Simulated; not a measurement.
**Run report: CH10AsNSi, geometry relaxation (part 3 of 4)**

Continued. System: CH10AsNSi. Method: RKS PBE0-D4/def2-TZVP. The geometry is a transition state displaced along its imaginary mode. The reaction was set up to form Si1–As8 and N2–H7 and to break Si1–N2 and H7–As8 (atoms counted from 1 in the order of the input); sticks are drawn by distance alone.

Geometry of the input (Å):
```
Si -0.1084  0.1617  1.5443
N  0.5676  -0.5560  -0.0960
C  -0.4226  -1.3834  -0.8271
H  0.8863  0.9704  2.2520
H  -1.5406  0.4667  1.4725
H  -0.0581  -1.2091  2.2374
H  0.7300  0.1467  -0.5408
As -0.0384  2.5597  -0.3416
H  1.4463  -1.0700  0.0487
H  -1.2354  -0.7098  -1.1013
H  -0.7956  -2.1789  -0.1799
H  0.0332  -1.8079  -1.7197
H  -0.7623  2.0825  -1.6173
H  1.2976  2.5276  -1.1310
```

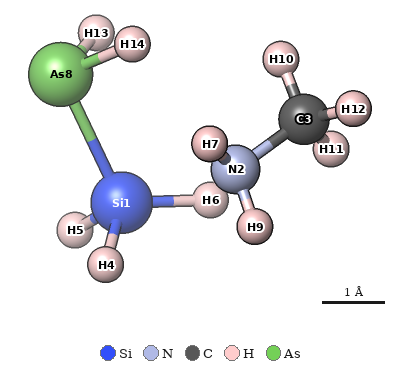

Figure 1. The geometry at step 35 of the log (ball-and-stick view, seen at a tilt; atoms are numbered from 1 in the order of the input).

Trajectory as extended XYZ, continued:
```
14
Properties=species:S:1:pos:R:3:forces:R:3 step=24 energy=-71396.24429
Si   -0.4394    0.9638    1.6940   -0.0186  -0.0076  -0.0149
N     1.0038   -0.8478   -0.4436   -0.0924   0.0730   0.0306
C    -0.0782   -1.5655   -1.0959    0.1032  -0.0446   0.0271
H     0.9426    0.7293    2.1780   -0.0017   0.0044  -0.0049
H    -1.2023    1.5743    2.8226   -0.0035   0.0055   0.0000
H    -1.1349   -0.2970    1.3439    0.0041   0.0014   0.0009
H     1.5325   -0.3003   -1.1088    0.0250  -0.0209  -0.0231
As   -0.4384    2.6197   -0.0115    0.0398  -0.1184  -0.1216
H     1.6473   -1.4834    0.0073    0.0265  -0.0358  -0.0124
H    -0.7869   -0.8512   -1.5198    0.0000   0.0249   0.0005
H    -0.6182   -2.1523   -0.3500   -0.0223   0.0064  -0.0067
H     0.2399   -2.2473   -1.8961   -0.0238  -0.0012  -0.0128
H    -1.4291    1.8574   -0.8941    0.0808   0.0610   0.0941
H     0.7612    2.0006   -0.7259   -0.1171   0.0521   0.0433
14
Properties=species:S:1:pos:R:3:forces:R:3 step=26 energy=-71396.24855
Si   -0.4363    0.9601    1.6914   -0.0116  -0.0020  -0.0183
N     1.0209   -0.8520   -0.4346   -0.0411   0.0301   0.0160
C    -0.0709   -1.5482   -1.0938    0.0470  -0.0215   0.0072
H     0.9419    0.7253    2.1852    0.0036   0.0071  -0.0061
H    -1.2061    1.5737    2.8139   -0.0059   0.0013  -0.0053
H    -1.1285   -0.3010    1.3364    0.0021  -0.0023   0.0099
H     1.5679   -0.3232   -1.1010    0.0130  -0.0134  -0.0097
As   -0.4308    2.6111   -0.0174    0.0184  -0.0689  -0.0699
H     1.6484   -1.5031    0.0183    0.0095  -0.0206  -0.0069
H    -0.7607   -0.8174   -1.5221    0.0057   0.0098   0.0009
H    -0.6310   -2.1217   -0.3522   -0.0069   0.0073  -0.0058
H     0.2353   -2.2368   -1.8929   -0.0099   0.0020  -0.0016
H    -1.4713    1.8750   -0.8590    0.0456   0.0457   0.0594
H     0.7212    1.9584   -0.7721   -0.0695   0.0253   0.0302
14
Properties=species:S:1:pos:R:3:forces:R:3 step=27 energy=-71396.25239
Si   -0.4353    0.9617    1.6870   -0.0135   0.0201   0.0150
N     1.0374   -0.8634   -0.4282    0.0087  -0.0015  -0.0010
C    -0.0615   -1.5397   -1.0965   -0.0041   0.0023  -0.0024
H     0.9425    0.7349    2.1855    0.0027   0.0041  -0.0010
H    -1.2133    1.5775    2.8029   -0.0009  -0.0047   0.0001
H    -1.1210   -0.3048    1.3386    0.0055   0.0005  -0.0069
H     1.6011   -0.3496   -1.0934   -0.0034  -0.0143   0.0076
As   -0.4227    2.6145   -0.0178    0.0101  -0.0843  -0.0448
H     1.6499   -1.5290    0.0260   -0.0094   0.0012  -0.0046
H    -0.7334   -0.7943   -1.5299    0.0156  -0.0090   0.0038
H    -0.6409   -2.1016   -0.3602    0.0088   0.0122  -0.0097
H     0.2363   -2.2340   -1.8939   -0.0005   0.0047   0.0045
H    -1.5177    1.9131   -0.8171    0.0369   0.0457   0.0332
H     0.6785    1.9149   -0.8030   -0.0565   0.0230   0.0062
14
Properties=species:S:1:pos:R:3:forces:R:3 step=28 energy=-71396.25629
Si   -0.4329    0.9613    1.6959   -0.0156  -0.0328  -0.0394
N     1.0579   -0.8786   -0.4191    0.0721  -0.0420  -0.0208
C    -0.0484   -1.5293   -1.1017   -0.0540   0.0299  -0.0022
H     0.9448    0.7458    2.1997    0.0005   0.0016   0.0036
H    -1.2234    1.5747    2.8046    0.0090   0.0115  -0.0193
H    -1.1068   -0.3105    1.3436    0.0094  -0.0055   0.0087
H     1.6464   -0.3869   -1.0814   -0.0362  -0.0214   0.0391
As   -0.4080    2.6041   -0.0139   -0.0113  -0.0442  -0.1572
H     1.6474   -1.5616    0.0423   -0.0383   0.0316  -0.0129
H    -0.6940   -0.7666   -1.5477    0.0347  -0.0367   0.0144
H    -0.6557   -2.0725   -0.3726    0.0342   0.0253  -0.0238
H     0.2418   -2.2344   -1.8926    0.0046   0.0086   0.0094
H    -1.5805    1.9865   -0.7782    0.0789   0.0492   0.1049
H     0.6115    1.8681   -0.8788   -0.0879   0.0249   0.0955
14
Properties=species:S:1:pos:R:3:forces:R:3 step=29 energy=-71396.25766
Si   -0.4264    0.9679    1.6849    0.0062   0.0099   0.0237
N     1.0884   -0.9022   -0.4021    0.1605  -0.0978  -0.0714
C    -0.0285   -1.5083   -1.1120   -0.1090   0.0668   0.0082
H     0.9490    0.7642    2.1999   -0.0035  -0.0101   0.0107
H    -1.2294    1.5858    2.7824    0.0069  -0.0063  -0.0111
H    -1.0860   -0.3119    1.3329    0.0043   0.0118   0.0023
H     1.7164   -0.4407   -1.0542   -0.1142  -0.0638   0.1035
As   -0.3902    2.6092   -0.0224   -0.0932  -0.3400  -0.3583
H     1.6393   -1.6128    0.0709   -0.0986   0.1072  -0.0482
H    -0.6306   -0.7176   -1.5765    0.0811  -0.1044   0.0498
H    -0.6799   -2.0239   -0.3974    0.0954   0.0658  -0.0668
H     0.2514   -2.2279   -1.8939    0.0019   0.0217   0.0186
H    -1.6798    2.0583   -0.6690    0.2963   0.1506   0.1412
H     0.5064    1.7602   -0.9433   -0.2343   0.1888   0.1977
14
Properties=species:S:1:pos:R:3:forces:R:3 step=31 energy=-71396.27690
Si   -0.4055    0.9633    1.6838   -0.0710  -0.0055  -0.0152
N     1.1087   -0.9198   -0.3913    0.0653   0.0270   0.0426
C     0.0090   -1.4990   -1.1424    0.0191  -0.0324  -0.0022
H     0.9647    0.7441    2.2069   -0.0001   0.0117  -0.0147
H    -1.2050    1.6022    2.7709    0.0122  -0.0025   0.0077
H    -1.0745   -0.3144    1.3438   -0.0058  -0.0088   0.0107
H     1.7946   -0.5046   -1.0098   -0.0283  -0.0187   0.0076
As   -0.3625    2.5841   -0.0391   -0.0230  -0.1034  -0.1771
H     1.5915   -1.6244    0.1531   -0.0359   0.0178  -0.0342
H    -0.5326   -0.7048   -1.6610   -0.0025   0.0116  -0.0106
H    -0.6944   -1.9622   -0.4479   -0.0101  -0.0050  -0.0018
H     0.2988   -2.2546   -1.8849    0.0055   0.0000   0.0006
H    -1.7746    2.2568   -0.5358    0.1528   0.0057   0.1072
H     0.2816    1.6336   -1.0463   -0.0781   0.1024   0.0795
14
Properties=species:S:1:pos:R:3:forces:R:3 step=32 energy=-71396.26966 accepted=F
Si   -0.4004    0.9633    1.6650    0.1464  -0.0162   0.0039
N     1.1109   -0.9251   -0.3738    0.1294   0.0206   0.1055
C     0.0346   -1.4927   -1.1651    0.0084  -0.0767  -0.0290
H     0.9719    0.7374    2.1801   -0.0148  -0.0333   0.0436
H    -1.1866    1.6163    2.7531    0.0014   0.0292  -0.0105
H    -1.0795   -0.3151    1.3463   -0.0196   0.0122  -0.0225
H     1.8422   -0.5448   -0.9638   -0.0643  -0.0544   0.0446
As   -0.3194    2.5755   -0.0632   -0.4026  -0.3596  -0.3017
H     1.5401   -1.6241    0.2249   -0.0783   0.0985  -0.1377
H    -0.4597   -0.6983   -1.7322    0.0280  -0.0308   0.0256
H    -0.7149   -1.9191   -0.4932    0.0173   0.0087  -0.0492
H     0.3431   -2.2752   -1.8739   -0.0326   0.0297   0.0372
H    -1.8214    2.3283   -0.3609    0.4498   0.1263   0.0009
H     0.1389    1.5738   -1.1432   -0.1684   0.2459   0.2892
14
Properties=species:S:1:pos:R:3:forces:R:3 step=33 energy=-71396.28323
Si   -0.3877    0.9607    1.6751   -0.0388  -0.0448  -0.0198
N     1.0659   -0.8954   -0.3696    0.0168  -0.0294  -0.0194
C     0.0192   -1.5203   -1.1631    0.0274   0.0028  -0.0042
H     0.9773    0.7200    2.2018    0.0054  -0.0056  -0.0036
H    -1.1717    1.6186    2.7628    0.0078   0.0119   0.0037
H    -1.0841   -0.3064    1.3437   -0.0050   0.0203   0.0184
H     1.7616   -0.4632   -0.9645   -0.0063  -0.0144   0.0001
As   -0.3205    2.5783   -0.0486   -0.0266  -0.0439  -0.0585
H     1.5487   -1.5822    0.1962   -0.0091   0.0056  -0.0119
H    -0.5227   -0.7495   -1.7167    0.0145  -0.0011  -0.0050
H    -0.7020   -1.9952   -0.4948    0.0052  -0.0083  -0.0007
H     0.3665   -2.2762   -1.8827   -0.0080   0.0421   0.0492
H    -1.7669    2.3075   -0.4531    0.0516   0.0228   0.0306
H     0.2165    1.6034   -1.0863   -0.0349   0.0421   0.0211
14
Properties=species:S:1:pos:R:3:forces:R:3 step=34 energy=-71396.28812
Si   -0.3903    0.9487    1.6670   -0.0077   0.0029   0.0100
N     1.0774   -0.8978   -0.3637   -0.0349  -0.0169  -0.0061
C     0.0382   -1.5198   -1.1697    0.0462  -0.0167  -0.0096
H     0.9738    0.6784    2.1833   -0.0139  -0.0029  -0.0057
H    -1.1400    1.6468    2.7556    0.0038  -0.0177   0.0005
H    -1.1279   -0.3039    1.3666    0.0154   0.0226  -0.0096
H     1.7875   -0.4779   -0.9498    0.0030  -0.0051  -0.0025
As   -0.3109    2.5669   -0.0556   -0.0536  -0.0806  -0.0883
H     1.5421   -1.5827    0.2192   -0.0096   0.0058  -0.0192
H    -0.4861   -0.7506   -1.7423    0.0193   0.0008   0.0042
H    -0.6992   -1.9804   -0.5093    0.0023  -0.0101  -0.0040
H     0.3919   -2.2866   -1.8749   -0.0166   0.0422   0.0514
H    -1.7888    2.3760   -0.3953    0.0962   0.0206   0.0305
H     0.1322    1.5831   -1.1310   -0.0500   0.0550   0.0486
14
Properties=species:S:1:pos:R:3:forces:R:3 step=35 energy=-71396.29026
Si   -0.3809    0.9402    1.6501   -0.0077  -0.0780   0.0171
N     1.0749   -0.8955   -0.3416   -0.0442  -0.0098  -0.0377
C     0.0579   -1.5233   -1.1721    0.0526  -0.0186  -0.0057
H     0.9791    0.6333    2.1594   -0.0329   0.0170  -0.0046
H    -1.1076    1.6438    2.7533    0.0138  -0.0054  -0.0406
H    -1.1490   -0.2945    1.3439    0.0253   0.0432   0.0129
H     1.8017   -0.4808   -0.9113   -0.0031  -0.0107   0.0068
As   -0.2861    2.5547   -0.0743   -0.1938  -0.1464  -0.2288
H     1.5222   -1.5762    0.2601   -0.0159   0.0164  -0.0291
H    -0.4471   -0.7593   -1.7699    0.0313  -0.0125   0.0249
H    -0.7002   -1.9754   -0.5286    0.0122  -0.0038  -0.0168
H     0.4322   -2.2978   -1.8579   -0.0272   0.0418   0.0533
H    -1.8034    2.4779   -0.3133    0.2614   0.0206   0.0493
H     0.0062    1.5531   -1.1978   -0.0719   0.1461   0.1991
14
Properties=species:S:1:pos:R:3:forces:R:3 step=37 energy=-71396.29808
Si   -0.3719    0.9244    1.6402   -0.0131   0.0402  -0.0375
N     1.0714   -0.8829   -0.3469   -0.0033  -0.0276  -0.0239
C     0.0667   -1.5315   -1.1753   -0.0023   0.0159  -0.0177
H     0.9766    0.6397    2.1862    0.0002  -0.0250  -0.0046
H    -1.1282    1.6391    2.7132    0.0078  -0.0035   0.0138
H    -1.1286   -0.3129    1.3334   -0.0002  -0.0123   0.0031
H     1.8097   -0.4913   -0.9186   -0.0070   0.0063   0.0100
As   -0.2596    2.5412   -0.0830    0.0407  -0.0385  -0.0142
H     1.5069   -1.5513    0.2762    0.0049   0.0054   0.0020
H    -0.4214   -0.7807   -1.8032    0.0181  -0.0330   0.0130
H    -0.7062   -1.9610   -0.5338    0.0193   0.0070  -0.0111
H     0.4480   -2.3279   -1.8304   -0.0120   0.0393   0.0376
H    -1.7714    2.5487   -0.2383   -0.0537   0.0341   0.0034
H    -0.0921    1.5466   -1.2196    0.0005  -0.0085   0.0261
14
Properties=species:S:1:pos:R:3:forces:R:3 step=38 energy=-71396.29925
Si   -0.3818    0.9156    1.6168    0.0066   0.0196   0.0185
N     1.0718   -0.8830   -0.3343    0.0076   0.0197  -0.0469
C     0.0876   -1.5507   -1.1710    0.0133   0.0084  -0.0028
H     0.9605    0.5904    2.1558   -0.0051   0.0095   0.0057
H    -1.1140    1.6427    2.6993    0.0071  -0.0039  -0.0013
H    -1.1619   -0.3077    1.3140   -0.0257  -0.0108  -0.0065
H     1.7994   -0.4626   -0.8997   -0.0113  -0.0163   0.0163
As   -0.2386    2.5223   -0.1126    0.1222   0.0314   0.1041
H     1.5249   -1.5441    0.2842   -0.0032   0.0194   0.0040
H    -0.4036   -0.8121   -1.8093    0.0033  -0.0146   0.0064
H    -0.6849   -1.9894   -0.5363   -0.0015  -0.0005  -0.0026
H     0.4900   -2.3433   -1.8159   -0.0026   0.0088   0.0073
H    -1.7496    2.7127   -0.1477    0.0309  -0.0857  -0.0919
H    -0.1998    1.5094   -1.2430   -0.1415   0.0149  -0.0103
14
Properties=species:S:1:pos:R:3:forces:R:3 step=39 energy=-71396.30522
Si   -0.3769    0.9059    1.6205   -0.0308   0.0285   0.0115
N     1.0707   -0.8671   -0.3394    0.0158  -0.0039  -0.0314
C     0.0901   -1.5440   -1.1730    0.0016   0.0081  -0.0092
H     0.9621    0.5757    2.1646    0.0006   0.0077  -0.0003
H    -1.1075    1.6366    2.7015    0.0075  -0.0070   0.0064
H    -1.1635   -0.3132    1.3174   -0.0183  -0.0170  -0.0045
H     1.8076   -0.4644   -0.9059   -0.0159  -0.0080   0.0200
As   -0.2228    2.5095   -0.1101   -0.0487  -0.0480  -0.0781
H     1.5124   -1.5198    0.2964   -0.0057   0.0224  -0.0065
H    -0.3904   -0.8140   -1.8299    0.0104  -0.0239   0.0135
H    -0.6916   -1.9660   -0.5377    0.0070   0.0041  -0.0080
H     0.4935   -2.3512   -1.7992   -0.0054   0.0174   0.0123
H    -1.7364    2.7196   -0.1608    0.1199  -0.0452   0.0118
H    -0.2473    1.4926   -1.2443   -0.0379   0.0650   0.0626
14
Properties=species:S:1:pos:R:3:forces:R:3 step=40 energy=-71396.30842
Si   -0.3817    0.8995    1.6178   -0.0263   0.0275   0.0110
N     1.0705   -0.8567   -0.3441    0.0105  -0.0089  -0.0240
C     0.0954   -1.5483   -1.1719   -0.0019   0.0122  -0.0053
H     0.9527    0.5635    2.1694    0.0012   0.0005   0.0017
H    -1.1127    1.6344    2.6956    0.0063  -0.0032   0.0044
H    -1.1732   -0.3165    1.3140   -0.0147  -0.0167  -0.0052
H     1.8046   -0.4536   -0.9134   -0.0101  -0.0019   0.0115
As   -0.2041    2.4927   -0.1194   -0.0022  -0.0034  -0.0244
H     1.5172   -1.5007    0.2969   -0.0026   0.0169   0.0015
H    -0.3883   -0.8285   -1.8369    0.0056  -0.0155   0.0056
H    -0.6849   -1.9682   -0.5336    0.0051   0.0016  -0.0030
H     0.5043   -2.3594   -1.7889    0.0015   0.0103   0.0069
H    -1.7057    2.7629   -0.1381    0.0647  -0.0360   0.0078
H    -0.2941    1.4789   -1.2474   -0.0372   0.0165   0.0116
14
Properties=species:S:1:pos:R:3:forces:R:3 step=42 energy=-71396.31686
Si   -0.3935    0.8785    1.6111   -0.0610   0.0172   0.0035
N     1.0721   -0.8244   -0.3557   -0.0088  -0.0296  -0.0095
C     0.1175   -1.5611   -1.1694    0.0045   0.0245  -0.0008
H     0.9200    0.5052    2.1906   -0.0003   0.0091  -0.0143
H    -1.1203    1.6337    2.6774    0.0052  -0.0047   0.0023
H    -1.2097   -0.3206    1.2990    0.0006  -0.0090   0.0071
H     1.7988   -0.4175   -0.9312   -0.0005   0.0084  -0.0077
As   -0.1465    2.4279   -0.1583   -0.1230  -0.0142  -0.0985
H     1.5323   -1.4405    0.3031   -0.0096   0.0167  -0.0002
H    -0.3751   -0.8728   -1.8604    0.0087  -0.0081   0.0044
H    -0.6594   -1.9766   -0.5247    0.0010  -0.0024   0.0065
H     0.5475   -2.3820   -1.7576    0.0110   0.0067   0.0028
H    -1.5947    2.9218   -0.0671    0.1716  -0.0805   0.0239
H    -0.4891    1.4287   -1.2567    0.0005   0.0658   0.0805
14
Properties=species:S:1:pos:R:3:forces:R:3 step=43 energy=-71396.32777
Si   -0.4148    0.8696    1.6053   -0.0155   0.0190   0.0293
N     1.0755   -0.8107   -0.3643   -0.0098   0.0464  -0.0472
C     0.1400   -1.5740   -1.1746    0.0085   0.0088  -0.0008
H     0.8913    0.4887    2.1967   -0.0003  -0.0023  -0.0012
H    -1.1377    1.6448    2.6594   -0.0005  -0.0061  -0.0052
H    -1.2359   -0.3311    1.3104    0.0015  -0.0035  -0.0084
H     1.8011   -0.4005   -0.9401   -0.0240  -0.0073   0.0222
As   -0.1137    2.3580   -0.2064    0.0082  -0.0014  -0.0186
H     1.5377   -1.4057    0.3109    0.0058  -0.0079   0.0152
H    -0.3585   -0.9045   -1.8792    0.0021  -0.0023   0.0090
H    -0.6335   -1.9968   -0.5300    0.0085   0.0030  -0.0070
H     0.5922   -2.3921   -1.7492    0.0009  -0.0167  -0.0016
H    -1.4576    3.0493    0.0031    0.0401  -0.0375  -0.0060
H    -0.6862    1.4053   -1.2420   -0.0253   0.0077   0.0203
14
Properties=species:S:1:pos:R:3:forces:R:3 step=44 energy=-71396.32891
Si   -0.4207    0.8798    1.6227    0.0121  -0.0002  -0.0318
N     1.0627   -0.7955   -0.3809    0.0104  -0.0043   0.0019
C     0.1407   -1.5800   -1.1863    0.0067   0.0196   0.0284
H     0.8868    0.4972    2.2102   -0.0021  -0.0196   0.0186
H    -1.1476    1.6513    2.6760    0.0045   0.0014  -0.0131
H    -1.2359   -0.3226    1.3158    0.0008   0.0035   0.0127
H     1.7905   -0.3903   -0.9563   -0.0004   0.0043   0.0015
As   -0.0949    2.3431   -0.2060   -0.0199  -0.0061   0.0312
H     1.5227   -1.3759    0.3087    0.0040  -0.0008  -0.0002
H    -0.3590   -0.9246   -1.9024   -0.0095   0.0015  -0.0145
H    -0.6330   -1.9994   -0.5398    0.0046  -0.0018  -0.0100
H     0.6036   -2.4028   -1.7455    0.0012  -0.0093  -0.0014
H    -1.4339    3.0417    0.0037    0.0231   0.0068  -0.0231
H    -0.6821    1.3782   -1.2199   -0.0355   0.0050  -0.0003
14
Properties=species:S:1:pos:R:3:forces:R:3 step=45 energy=-71396.32681 accepted=F
Si   -0.4329    0.8639    1.6112    0.0308   0.0325  -0.0003
N     1.0668   -0.7798   -0.3829   -0.0024   0.0198  -0.0305
C     0.1598   -1.5838   -1.1862    0.0184  -0.0016   0.0095
H     0.8644    0.4700    2.2148    0.0029  -0.0107   0.0200
H    -1.1570    1.6558    2.6511   -0.0022  -0.0090  -0.0116
H    -1.2555   -0.3375    1.3204    0.0030   0.0066  -0.0059
H     1.7950   -0.3727   -0.9573   -0.0183  -0.0046   0.0205
As   -0.0697    2.2734   -0.2549   -0.5009  -0.0514  -0.1016
H     1.5264   -1.3438    0.3202    0.0039  -0.0097  -0.0023
H    -0.3429   -0.9434   -1.9139   -0.0017   0.0022   0.0002
H    -0.6126   -2.0080   -0.5411    0.0091   0.0041  -0.0114
H     0.6393   -2.4053   -1.7335   -0.0075  -0.0138   0.0028
H    -1.3061    3.1525    0.0502    0.2988  -0.2109  -0.1101
H    -0.8750    1.3589   -1.1981    0.1661   0.2465   0.2206
14
Properties=species:S:1:pos:R:3:forces:R:3 step=47 energy=-71396.33528
Si   -0.4346    0.8665    1.6173    0.0175  -0.0162   0.0041
N     1.0694   -0.7753   -0.3905   -0.0098  -0.0211   0.0040
C     0.1610   -1.5843   -1.1871    0.0014  -0.0044   0.0000
H     0.8585    0.4612    2.2242   -0.0013   0.0159   0.0039
H    -1.1600    1.6585    2.6549   -0.0020  -0.0001  -0.0006
H    -1.2571   -0.3345    1.3248   -0.0056   0.0032  -0.0042
H     1.7941   -0.3677   -0.9673    0.0029   0.0100  -0.0134
As   -0.0768    2.2671   -0.2530   -0.1381   0.0000  -0.0160
H     1.5345   -1.3388    0.3099   -0.0040   0.0033   0.0029
H    -0.3372   -0.9504   -1.9235    0.0030   0.0041  -0.0032
H    -0.6155   -1.9959   -0.5392   -0.0003   0.0012  -0.0002
H     0.6347   -2.4171   -1.7226    0.0064   0.0038   0.0023
H    -1.2972    3.1453    0.0413    0.0992  -0.0694  -0.0427
H    -0.8739    1.3655   -1.1890    0.0307   0.0698   0.0631
```

A run of the PBE0-D4/def2-TZVP calculation behind this (14 atoms in its input) took 2.8 min of wall time on 8 threads of Arm Neoverse V1. Launch command: `dft run in.yaml --threads 8 --pin off --events-out ev --progress --plain --max-ram 19148MiB`. The host was shared with other jobs. The program was a development build.
